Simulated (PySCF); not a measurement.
# Geometry relaxation of O₂

The run: geometry relaxation of O₂, multiplicity 3. Method and program: PBE/def2-TZVP, UKS (PySCF 2.14.0).

The geometry comes from this level: GFN2-xTB symmetrised. Figures and captions count atoms from 1; the log counts them from 0 in places.

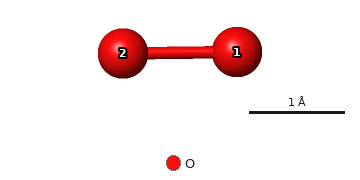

Figure 1. The structure as given in the input (ball-and-stick view, seen on its broad side; atoms are numbered from 1 in the order of the input).

The input (calc.py)
```python
# O=O
import numpy
from pyscf import gto, dft, symm
from pyscf.hessian import thermo
from pyscf.geomopt.geometric_solver import kernel as optimise

mol = gto.M(
    atom=[
    ('O', (0.000000, 0.000000, -0.605041)),
    ('O', (0.000000, 0.000000, 0.605041)),
],
    basis='def2-tzvp',
    max_memory=1860,
    charge=0,
    spin=2,
    verbose=3,
)

mf = dft.UKS(mol)
mf.xc = 'pbe'
mf.grids.level = 4
mf.conv_tol = 1e-10
converged, mol_eq = optimise(mf, maxsteps=80)
print('converged:', converged)
print(mol_eq.tostring())

mf.reset(mol_eq)
mol = mol_eq
mf.kernel()
energy = mf.e_tot
print(f'total energy: {energy:.8f} hartree')
hess = mf.Hessian().kernel()
modes = thermo.harmonic_analysis(mol, hess)
print('frequencies (1/cm)', numpy.round(modes['freq_wavenumber'], 1))
symm.geom.TOLERANCE = 1e-3  # for the symmetry number
th = thermo.thermo(mf, modes['freq_au'], 298.15, 101325)
thermo.dump_thermo(mol, th)
```

Run on 1 thread of Arm Neoverse N1, 24 GiB of memory available, shared host.

Launched with:
```bash
OMP_NUM_THREADS=1 python calc.py
```

Log
```
#|     Arguments passed to driver run_optimizer():      |#
customengine              <pyscf.geomopt.geometric_solver.PySCFEngine object>
maxiter                   80
----------------------------------------------------------
Custom engine selected.
Bonds will be generated from interatomic distances less than 1.20 times sum of covalent radii
6 internal coordinates being used (instead of 6 Cartesians)
Internal coordinate system (atoms numbered from 1):
Distance 1-2
Translation-X 1-2
Translation-Y 1-2
Translation-Z 1-2
Rotation-A 1-2
Rotation-B 1-2
Rotation-C 1-2
<class 'geometric.internal.Distance'> : 1
<class 'geometric.internal.TranslationX'> : 1
<class 'geometric.internal.TranslationY'> : 1
<class 'geometric.internal.TranslationZ'> : 1
<class 'geometric.internal.RotationA'> : 1
<class 'geometric.internal.RotationB'> : 1
<class 'geometric.internal.RotationC'> : 1
> ===== Optimization Info: ====
> Job type: Energy minimization
> Maximum number of optimization cycles: 80
> Initial / maximum trust radius (Angstrom): 0.100 / 0.300
> Convergence Criteria:
> Will converge when all 5 criteria are reached:
>  |Delta-E| < 1.00e-06
>  RMS-Grad  < 3.00e-04
>  Max-Grad  < 4.50e-04
>  RMS-Disp  < 1.20e-03
>  Max-Disp  < 1.80e-03
> === End Optimization Info ===

Geometry optimization cycle 1
Cartesian coordinates (Angstrom)
 Atom        New coordinates             dX        dY        dZ
   O   0.000000   0.000000  -0.605041    0.000000  0.000000  0.000000
   O   0.000000   0.000000   0.605041    0.000000  0.000000  0.000000

WARN: Mole.unit (angstrom) is changed to Bohr

WARN: HOMO -0.236287448981268 >= LUMO -0.236287448981346

converged SCF energy = -150.248792882797  <S^2> = 2.0043044  2S+1 = 3.0028683
--------------- UKS_Scanner gradients ---------------
         x                y                z
0 O     0.0000000000    -0.0000000000     0.0124303734
1 O    -0.0000000000     0.0000000000    -0.0124303734
----------------------------------------------
cycle 1: E = -150.248792883  dE = -150.249  norm(grad) = 0.0175792
Step    0 : Gradient = 1.243e-02/1.243e-02 (rms/max) Energy = -150.2487928828
Hessian Eigenvalues: 5.00000e-02 5.00000e-02 5.00000e-02 ... 5.00000e-02 5.00000e-02 9.99161e-01

Geometry optimization cycle 2
Cartesian coordinates (Angstrom)
 Atom        New coordinates             dX        dY        dZ
   O  -0.000000   0.000000  -0.608333   -0.000000  0.000000 -0.003292
   O   0.000000  -0.000000   0.608333    0.000000 -0.000000  0.003292
converged SCF energy = -150.248888161989  <S^2> = 2.0043378  2S+1 = 3.0028905
--------------- UKS_Scanner gradients ---------------
         x                y                z
0 O    -0.0000000000    -0.0000000000     0.0029599980
1 O     0.0000000000    -0.0000000000    -0.0029599980
----------------------------------------------
cycle 2: E = -150.248888162  dE = -9.52792e-05  norm(grad) = 0.00418607
Step    1 : Displace = 3.292e-03/3.292e-03 (rms/max) Trust = 1.000e-01 (=) Grad = 2.960e-03/2.960e-03 (rms/max) E (change) = -150.2488881620 (-9.528e-05) Quality = 1.232
Hessian Eigenvalues: 5.00000e-02 5.00000e-02 5.00000e-02 ... 5.00000e-02 5.00000e-02 7.61234e-01

Geometry optimization cycle 3
Cartesian coordinates (Angstrom)
 Atom        New coordinates             dX        dY        dZ
   O   0.000000   0.000000  -0.609362    0.000000  0.000000 -0.001029
   O  -0.000000   0.000000   0.609362   -0.000000  0.000000  0.001029
converged SCF energy = -150.248894076194  <S^2> = 2.0043481  2S+1 = 3.0028974
--------------- UKS_Scanner gradients ---------------
         x                y                z
0 O     0.0000000000     0.0000000000     0.0000888027
1 O    -0.0000000000     0.0000000000    -0.0000888027
----------------------------------------------
cycle 3: E = -150.248894076  dE = -5.9142e-06  norm(grad) = 0.000125586
Step    2 : Displace = 1.029e-03/1.029e-03 (rms/max) Trust = 1.414e-01 (+) Grad = 8.880e-05/8.880e-05 (rms/max) E (change) = -150.2488940762 (-5.914e-06) Quality = 1.028
Hessian Eigenvalues: 5.00000e-02 5.00000e-02 5.00000e-02 ... 5.00000e-02 5.00000e-02 7.38397e-01

Geometry optimization cycle 4
Cartesian coordinates (Angstrom)
 Atom        New coordinates             dX        dY        dZ
   O  -0.000000   0.000000  -0.609393   -0.000000 -0.000000 -0.000032
   O   0.000000   0.000000   0.609393    0.000000 -0.000000  0.000032
converged SCF energy = -150.248894081466  <S^2> = 2.0043485  2S+1 = 3.0028976
--------------- UKS_Scanner gradients ---------------
         x                y                z
0 O    -0.0000000000     0.0000000000     0.0000007978
1 O     0.0000000000    -0.0000000000    -0.0000007978
----------------------------------------------
cycle 4: E = -150.248894081  dE = -5.27288e-09  norm(grad) = 1.12819e-06
```

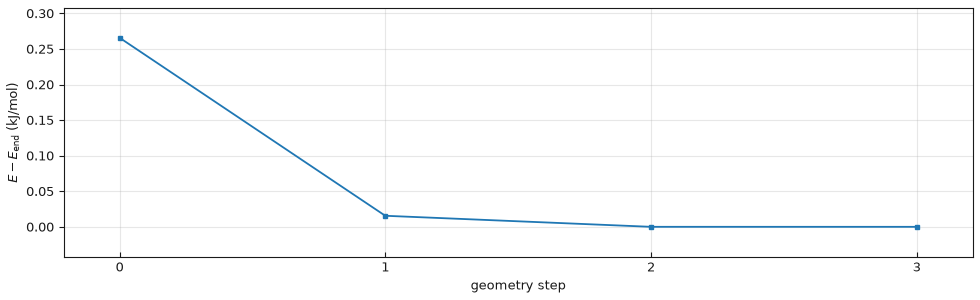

Figure 2. Progress of the relaxation, step by step (steps are counted from 0). The energy falls by 0.27 kJ/mol in 3 geometry steps. Largest force component: 0.64 eV/Å at the start, under 0.0001 eV/Å at the end. The largest moves after the best rigid fit, 0.004 Å, are those of O1 and O2. Among the contacts that change: O1–O2 1.210 → 1.219 Å. (Atoms are counted from 1 in the order of the input.)

```
Step    3 : Displace = 3.182e-05/3.182e-05 (rms/max) Trust = 2.000e-01 (+) Grad = 7.978e-07/7.978e-07 (rms/max) E (change) = -150.2488940815 (-5.273e-09) Quality = 0.987
Hessian Eigenvalues: 5.00000e-02 5.00000e-02 5.00000e-02 ... 5.00000e-02 5.00000e-02 7.38397e-01
Converged! =D

converged: True
O          -0.00000000        0.00000000       -0.60939335
O           0.00000000        0.00000000        0.60939335

WARN: HOMO -0.238009150654991 >= LUMO -0.238009150655061

converged SCF energy = -150.248894081587  <S^2> = 2.0043485  2S+1 = 3.0028976
total energy: -150.24889408 hartree
frequencies (1/cm) [1555.7]
temperature 298.1500 [K]
pressure 101325.00 [Pa]
Rotational constants [GHz] inf 42.53035 42.53035
Symmetry number 2
Zero-point energy (ZPE) 0.00354 [Eh]   9305.132 [J/mol]
                           tot       elec      trans        rot        vib
Entropy [J/mol/K]       205.133      9.134    151.969     43.991      0.039
Cv [J/mol/K]             21.044      0.000     12.472      8.314      0.258
Cp [J/mol/K]             29.358      0.000     20.786      8.314      0.258
Internal energy [J/mol]                      3718.434   2478.956   9315.356
Internal energy [Eh]   -150.24299  -150.24889
Enthalpy [J/mol]                             6197.391   2478.956   9315.356
Enthalpy [Eh]          -150.24204
Gibbs free energy [J/mol]                  -39112.055 -10637.060   9303.771
Gibbs free energy [Eh] -150.26534
```

Trajectory as extended XYZ (Å, eV, eV/Å), 4 frames, from step=0 to step=3
```
2
Properties=species:S:1:pos:R:3:forces:R:3 step=0 energy=-4088.47794
O     0.0000    0.0000   -0.6050    0.0000   0.0000  -0.6392
O     0.0000    0.0000    0.6050    0.0000   0.0000   0.6392
2
Properties=species:S:1:pos:R:3:forces:R:3 step=1 energy=-4088.48053
O     0.0000    0.0000   -0.6083    0.0000   0.0000  -0.1522
O     0.0000    0.0000    0.6083    0.0000   0.0000   0.1522
2
Properties=species:S:1:pos:R:3:forces:R:3 step=2 energy=-4088.48069
O     0.0000    0.0000   -0.6094    0.0000   0.0000  -0.0046
O     0.0000    0.0000    0.6094    0.0000   0.0000   0.0046
2
Properties=species:S:1:pos:R:3:forces:R:3 step=3 energy=-4088.48069
O     0.0000    0.0000   -0.6094    0.0000   0.0000   0.0000
O     0.0000    0.0000    0.6094    0.0000   0.0000   0.0000
```

Key numbers

| quantity | value |
| --- | --- |
| outcome | converged |
| total energy | −150.248894 hartree |
| basis functions | 62 |
| ⟨S²⟩ | 2.004 |
| zero-point energy | 0.003544 hartree |
| dipole moment | 0.00 D |
| wavenumbers, lowest and highest | 1556 cm⁻¹ |
| wall time | 64 s |
| peak memory | 0.91 GiB |
